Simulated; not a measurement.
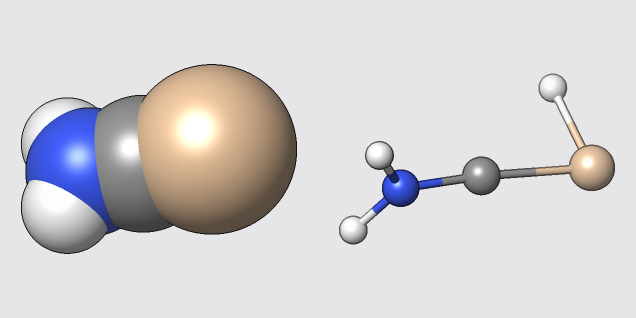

Two views of one molecule. Colours: nitrogen blue, carbon grey, silicon light orange, hydrogen white.

Describe the molecule.

Formula CH3NSi. This geometry has Cs symmetry. Coordination: 1 N trigonal planar; 1 C linear; 1 Si bent.

More results for the same structure follow; atom numbers are the same in all pictures, views and colours differ. The computed structure is the end point of a PBE0-D4/def2-TZVP optimisation. No frequency run is at hand to confirm it as a minimum.

### Geometry

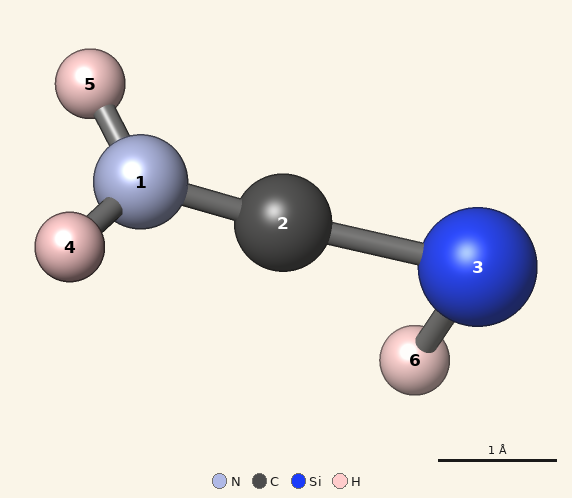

Atoms carry their numbers in the input. No frequency run is at hand to confirm it as a minimum.

Which atoms are bonded, and how long are the bonds?

| bond | length (Å) |
| --- | --- |
| N1–C2 | 1.285 |
| N1–H4 | 1.014 |
| N1–H5 | 1.014 |
| C2–Si3 | 1.708 |
| Si3–H6 | 1.527 |

### Dipole moment

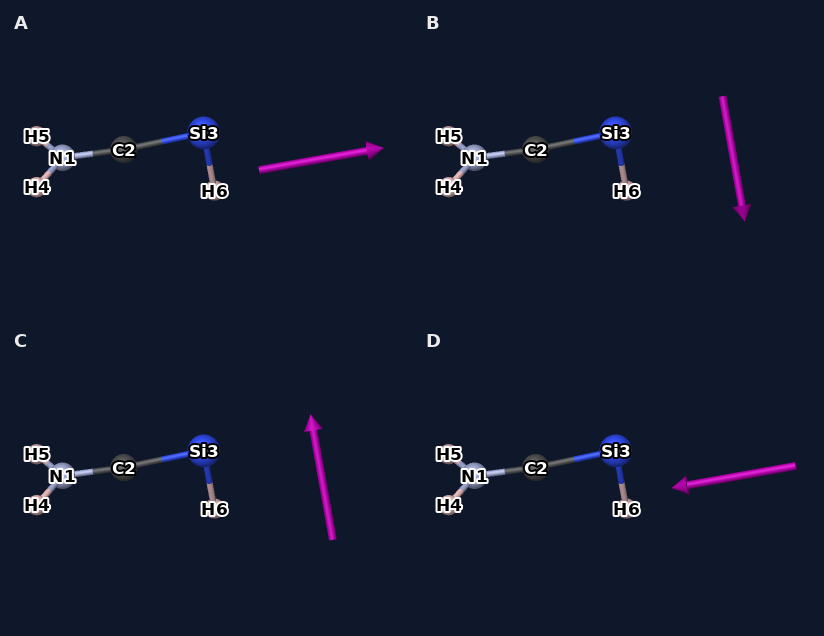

The same molecule four times, each with an arrow. No frequency run is at hand to confirm it as a minimum. Properties computed with RKS PBE0-D4/def2-TZVP.

Which arrow points along the dipole moment, from the negative to the positive end?

D. The dipole moment is 4.10 D; it points from the side of Si3, H6 to the side of H4, H5 (the outermost atoms at the two ends).

### Charges

The questions are on Mulliken charges. No frequency run is at hand to confirm it as a minimum. Method: RKS PBE0-D4/def2-TZVP.

List the Mulliken charges.

```json
{"atom": "N1", "value (e)": "−0.38"}
{"atom": "C2", "value (e)": "−0.03"}
{"atom": "Si3", "value (e)": "−0.12"}
{"atom": "H4", "value (e)": "0.26"}
{"atom": "H5", "value (e)": "0.26"}
{"atom": "H6", "value (e)": "0.00"}
```

### Electronic properties

No frequency run is at hand to confirm it as a minimum. Properties computed with RKS PBE0-D4/def2-TZVPP.

Give the HOMO energy (Kohn–Sham orbital) at this level.

−6.24 eV.

What is the HOMO–LUMO gap?

5.44 eV.

Mulliken values depend strongly on the basis set and can even reverse the polarity of a bond.

Wall times with 6 atoms in the input: PBE0-D4/def2-TZVPP, 1.4 s; PBE0-D4/def2-TZVP, 17 s. They ran on 2 threads of Arm Neoverse V2. Launch command: `dft run in.yaml --threads 2 --pin off --events-out ev --progress --plain --max-ram 4352MiB`. Each time covers all that its run computed. The hosts were shared, so the times are rough. The program was a development build.
